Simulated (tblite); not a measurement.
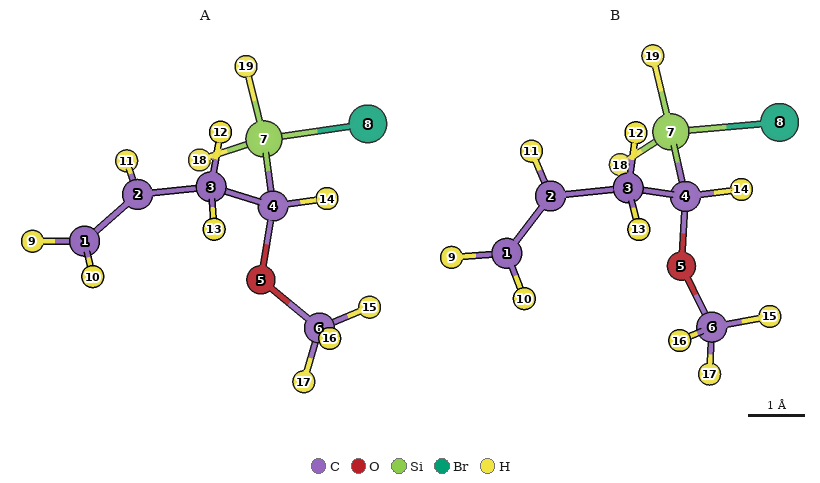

Two geometries of C$_{5}$H$_{11}$BrOSi, drawn at one scale. One is the start of a relaxation, the other its converged end. A ball-and-stick model, seen at a tilt.

Computed with GFN2-xTB geometry optimisation, gas phase in tblite 0.8.0. 

### Which of the two is the end point?

Structure B is the relaxed one. H16 moves most after the best rigid fit: 1.08 Å. Largest moves by element: H 1.08 Å, O 0.47 Å, C 0.32 Å, Si 0.21 Å, Br 0.05 Å. Near-neighbour distances that change, for instance: C4–Si7 1.857 → 1.902 Å, C6–H15 1.124 → 1.097 Å, C3–H13 1.120 → 1.093 Å, C1–C2 1.346 → 1.319 Å. Bond angles that change, for instance: O5–C4–Si7 113.2° → 99.4°, C3–C4–Si7 106.2° → 115.0°, H18–Si7–H19 106.7° → 114.9°. Among other motions, groups turn about C4–O5 by about 40°. The energy falls by 0.579 eV in 123 geometry steps. Cost: 2 s on 1 thread of Arm Neoverse N1, with other jobs on the host.
